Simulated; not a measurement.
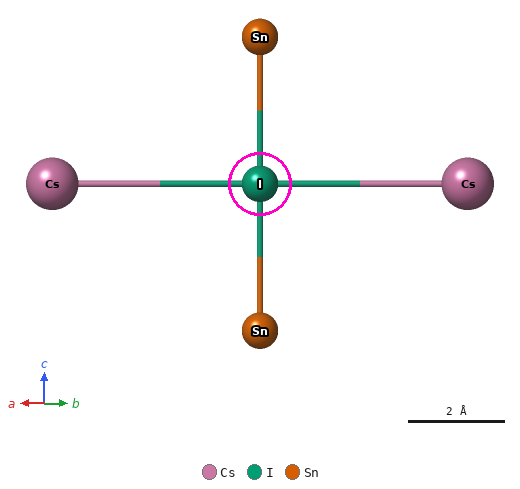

Perfect CsSnI3. A ball-and-stick model of the atoms within 6.0 Å of one point, in a slice 3.4 Å thick across the line of sight, seen along [110].

All numbers below come from an electronic-structure code, DFT, PBEsol, PAW, plane waves. Settings: plane-wave cutoff 420 eV; k-point mesh 1 × 1 × 1; mesh shifted by (0.25, 0.25, 0.25); collinear spin. Fermi-Dirac smearing of 0.01 eV. A uniform background neutralises the charged cell. The axes drawn are those of the host's conventional cell.

An iodine atom is replaced by caesium at the ringed place, in charge state −1. The supercell has 40 sites, and the atoms are relaxed at the host's cell.

> Predict the relaxed surroundings of the defect.

In the host the I atom has 2 Sn at 3.08 Å; the Cs atom ends with 5 I at 3.75 to 3.86 Å, 1 Cs at 3.80 Å, 1 Sn at 3.93 Å. Of the host's atoms, a caesium atom moves furthest from its site, by 1.50 Å. The Cs atom itself moves about 2.58 Å from where it was put, the exact value depending on how a shift of the host is counted. The cell's net moment is 0.99 μB.

The relaxed defect, seen from the same direction:

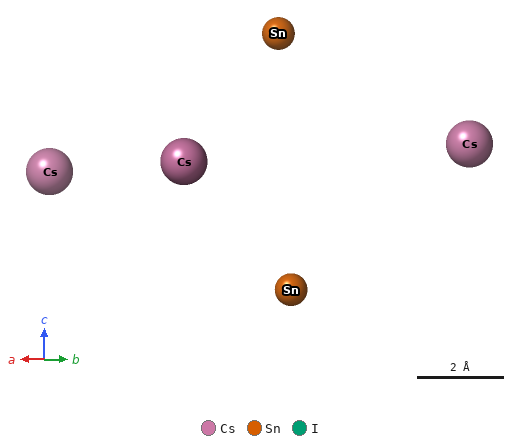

Limits of the set-up: the cell is charged, on a uniform background, and energies carry no finite-size correction.

Time and hardware: the PBEsol relaxation behind this (40 atoms in its input) took 36 s of wall time on one NVIDIA GB200 GPU, with 8 threads of Arm Neoverse V2. Command: `dft run in.yaml --threads 8 --pin off --max-ram 118750MiB --runs-dir r --events-out ev --progress --plain --backend cuda --devices 0, --max-vram 170GiB`. The machine was shared, and the program was a development build.
